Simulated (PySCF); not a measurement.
## C₇H₁₄: geometry relaxation

System: C₇H₁₄, SMILES CCCCC1CC1.
Method: PBE0-D3(BJ)/def2-SVP geometry optimisation from a GFN2-xTB Hessian, gas phase (PySCF 2.14.0).

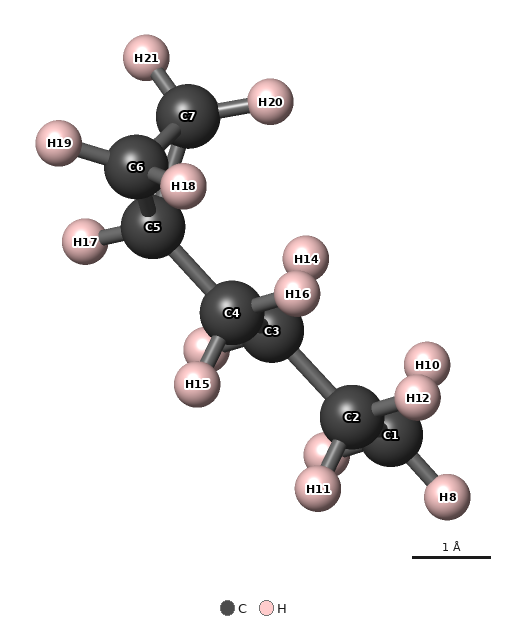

Fig. 1: The structure as given in the input (ball-and-stick view, seen at a tilt; atoms are numbered from 1 in the order of the input). Bond lengths as drawn: C–C 1.50 to 1.53 Å and C–H 1.08 to 1.09 Å.

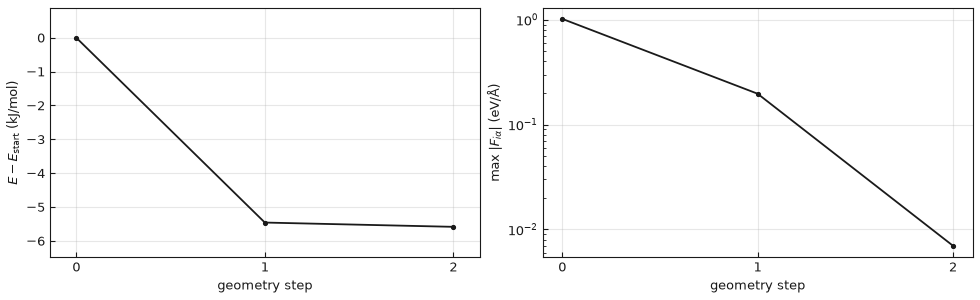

Fig. 2: Progress of the relaxation, step by step (steps are counted from 0).

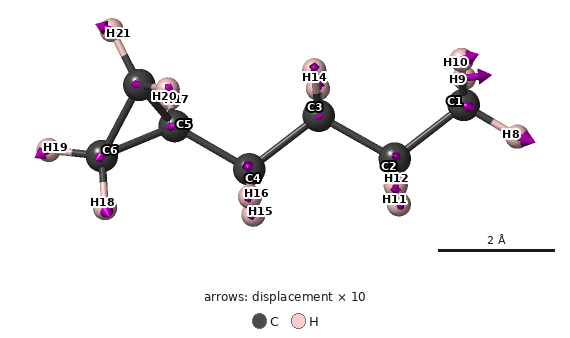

Fig. 3: The starting structure with the displacements as pink arrows, magnified 10 times (ball-and-stick view, seen at a tilt). The two geometries are laid on each other by the best rigid fit. After 2 geometry steps the energy has fallen by 5.58 kJ/mol. Largest force component: 1 eV/Å at the start, 0.007 eV/Å at the end. H9 moves most after the best rigid fit: 0.050 Å. Largest moves by element: H 0.050 Å, C 0.023 Å. Among the contacts that change: C6–H18 1.080 → 1.094 Å, C1–H10 1.088 → 1.102 Å, C3–H13 1.093 → 1.105 Å, C5–H17 1.084 → 1.097 Å. (Atoms are counted from 1 in the order of the input.)

The input and output of the run follow.

Input
```
{"job": {"kind": "geom", "xc": "PBE0", "basis": "def2-SVP", "d3": "d3bj", "grid": 1, "maxiter": 40}, "charge": 0, "multiplicity": 1}
C      3.201036     0.707090     0.032157
C      2.080551    -0.324365    -0.016422
C      0.727631     0.319657    -0.307497
C     -0.400956    -0.709976    -0.367677
C     -1.732946    -0.057012    -0.650317
C     -3.005391    -0.714528    -0.210349
C     -2.529028     0.530804     0.474908
H      4.156564     0.227079     0.230853
H      3.272985     1.235772    -0.915971
H      3.013726     1.437027     0.816790
H      2.301465    -1.063462    -0.790223
H      2.031385    -0.851742     0.939137
H      0.779368     0.852019    -1.260299
H      0.499927     1.054246     0.468252
H     -0.180937    -1.442092    -1.150079
H     -0.453588    -1.245438     0.582874
H     -1.760726     0.473784    -1.595031
H     -2.934455    -1.647614     0.328036
H     -3.870690    -0.650917    -0.852522
H     -2.136443     0.435984     1.476101
H     -3.068399     1.450627     0.307090
```

The first line tells a small driver script what to run in PySCF; the rest is the geometry in Å.

Command:
```bash
OMP_NUM_THREADS=1 python <driver script> task.json out
```

The program's output
```
step      E/eV     max force
  0     -7473.09029   1.0369
  1     -7473.14686   0.2014
  2     -7473.14817   0.0100
```

Trajectory as extended XYZ (Å, eV, eV/Å), 3 frames, from step=0 to step=2
```
21
Properties=species:S:1:pos:R:3:forces:R:3 step=0 energy=-7473.09029
C     3.2010    0.7071    0.0322   -0.3770  -0.5800   0.0160
C     2.0806   -0.3244   -0.0164   -0.0440   0.8800  -0.1320
C     0.7276    0.3197   -0.3075    0.1130  -1.0190   0.1550
C    -0.4010   -0.7100   -0.3677   -0.1020   0.8990  -0.1780
C    -1.7329   -0.0570   -0.6503    0.1000  -0.4650   0.4190
C    -3.0054   -0.7145   -0.2103    0.2260   0.3570  -0.0450
C    -2.5290    0.5308    0.4749    0.0090  -0.2360  -0.3430
H     4.1566    0.2271    0.2309    0.4550  -0.0960   0.0820
H     3.2730    1.2358   -0.9160    0.0880   0.2740  -0.3760
H     3.0137    1.4370    0.8168   -0.0200   0.3560   0.3120
H     2.3015   -1.0635   -0.7902    0.0540  -0.3320  -0.1930
H     2.0314   -0.8517    0.9391   -0.0260  -0.2770   0.2760
H     0.7794    0.8520   -1.2603    0.0000   0.2680  -0.2940
H     0.4999    1.0542    0.4683   -0.0910   0.3250   0.2070
H    -0.1809   -1.4421   -1.1501    0.0690  -0.3020  -0.1770
H    -0.4536   -1.2454    0.5829   -0.0190  -0.2650   0.2970
H    -1.7607    0.4738   -1.5950   -0.1010   0.2460  -0.3620
H    -2.9345   -1.6476    0.3280    0.0910  -0.4540   0.2650
H    -3.8707   -0.6509   -0.8525   -0.4050   0.0690  -0.3060
H    -2.1364    0.4360    1.4761    0.2400  -0.0710   0.4890
H    -3.0684    1.4506    0.3071   -0.2630   0.4230  -0.1110
21
Properties=species:S:1:pos:R:3:forces:R:3 step=1 energy=-7473.14686
C     3.2217    0.6990    0.0415    0.0560   0.1150  -0.0160
C     2.0911   -0.3112   -0.0238   -0.0170  -0.1920   0.0340
C     0.7335    0.3103   -0.3125   -0.0290   0.1970  -0.0300
C    -0.4090   -0.6916   -0.3780    0.0360  -0.1810   0.0330
C    -1.7499   -0.0626   -0.6505    0.0020   0.1070  -0.1190
C    -3.0177   -0.7225   -0.2022   -0.0490  -0.0980   0.0040
C    -2.5470    0.5317    0.4729   -0.0030   0.0700   0.0880
H     4.1901    0.2201    0.2567   -0.0340   0.0010  -0.0060
H     3.3260    1.2444   -0.9124   -0.0040  -0.0240   0.0460
H     3.0408    1.4508    0.8285    0.0080  -0.0270  -0.0280
H     2.3143   -1.0698   -0.7980   -0.0100   0.0370   0.0440
H     2.0361   -0.8698    0.9303    0.0070   0.0310  -0.0610
H     0.7835    0.8680   -1.2681   -0.0040  -0.0270   0.0580
H     0.5034    1.0686    0.4605    0.0140  -0.0400  -0.0460
H    -0.1909   -1.4481   -1.1563   -0.0160   0.0370   0.0450
H    -0.4618   -1.2503    0.5765    0.0020   0.0270  -0.0580
H    -1.8062    0.4770   -1.6062    0.0040  -0.0390   0.0620
H    -2.9321   -1.6653    0.3489    0.0000   0.0380  -0.0160
H    -3.8973   -0.6663   -0.8504    0.0330   0.0010   0.0100
H    -2.1371    0.4455    1.4854   -0.0140  -0.0050  -0.0410
H    -3.1002    1.4591    0.2967    0.0200  -0.0270  -0.0040
21
Properties=species:S:1:pos:R:3:forces:R:3 step=2 energy=-7473.14817
C     3.2203    0.6998    0.0414    0.0030   0.0030   0.0020
C     2.0884   -0.3129   -0.0218    0.0030  -0.0010  -0.0010
C     0.7316    0.3135   -0.3122    0.0010   0.0000  -0.0020
C    -0.4083   -0.6940   -0.3794   -0.0020   0.0020   0.0020
C    -1.7490   -0.0615   -0.6529    0.0010  -0.0020   0.0000
C    -3.0160   -0.7231   -0.2012   -0.0070  -0.0060  -0.0040
C    -2.5442    0.5330    0.4729    0.0000   0.0050   0.0060
H     4.1874    0.2183    0.2526   -0.0030   0.0030   0.0000
H     3.3213    1.2453   -0.9109    0.0010  -0.0010   0.0030
H     3.0421    1.4489    0.8299    0.0010  -0.0020  -0.0030
H     2.3108   -1.0709   -0.7941   -0.0010   0.0020   0.0030
H     2.0333   -0.8681    0.9317   -0.0010  -0.0010  -0.0020
H     0.7826    0.8704   -1.2658    0.0000  -0.0010   0.0040
H     0.5004    1.0686    0.4607    0.0000  -0.0010  -0.0020
H    -0.1896   -1.4475   -1.1577    0.0000   0.0000   0.0010
H    -0.4618   -1.2522    0.5730    0.0000   0.0010  -0.0040
H    -1.8058    0.4753   -1.6075   -0.0010  -0.0010   0.0020
H    -2.9280   -1.6640    0.3507    0.0000   0.0040  -0.0040
H    -3.8952   -0.6672   -0.8486    0.0040  -0.0010   0.0030
H    -2.1323    0.4458    1.4833   -0.0020   0.0010  -0.0050
H    -3.0970    1.4594    0.2959    0.0020  -0.0040   0.0010
```

Key numbers

- outcome: converged
- total energy: −274.633132 hartree
- hardware: 1 CPU thread, shared host
- wall time: 38 s
- peak memory: 0.67 GiB

Hardware: one thread of Intel Xeon at 2.6 GHz. The machine was shared with other jobs.
